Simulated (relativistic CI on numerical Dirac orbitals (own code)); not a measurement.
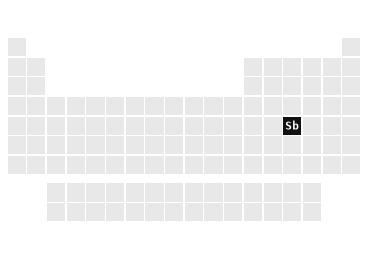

Fig. 1: The place of antimony in the periodic table.

**Sb⁺: relativistic CI calculation**

System: Sb⁺.
Method: Dirac-Coulomb-Breit CI, KLI orbitals optimised for each configuration, model QED (radiative potential, 1s self-energy scaled to tabulated hydrogen-like ionisation energies), numerical settings as typed (relativistic CI on numerical Dirac orbitals, in-house).

Input file:
```
atom Sb  Z=51  charge=1  electrons=50
nucleus A=121  rms_radius_fm=4.6802
hamiltonian dirac-coulomb  breit=on  qed=on  c_scale=1
orbitals kli  potential=per-configuration
slater_scale 1
correlation none
mixing on
grid step=0.0125 r_max=100.6
scf mixing=0.4 start=green max_iterations=4 tolerance=2e-08 node_fill=0.05
configurations
  [Kr] 4d10 5s2 5p2
  [Kr] 4d10 5s 5p3
  [Kr] 4d10 5s2 5p 5d
end
```

Hardware: 1 CPU thread, shared host.

The run was one of a batch that the task file lists, launched with:
```bash
python <driver script> task.json out
```

The program writes its results to a structured record and prints no log; tables and figures of this report are taken from that record.

What the run reported:

- outcome: not converged

What went wrong:

This input holds a deliberate fault: iterations. The run did not meet its convergence test, so its last values are not results. To bear in mind: SCF of 1s2 2s2 2p6 3s2 3p6 3d10 4s2 4p6 4d10 5s2 5p2 did not converge.
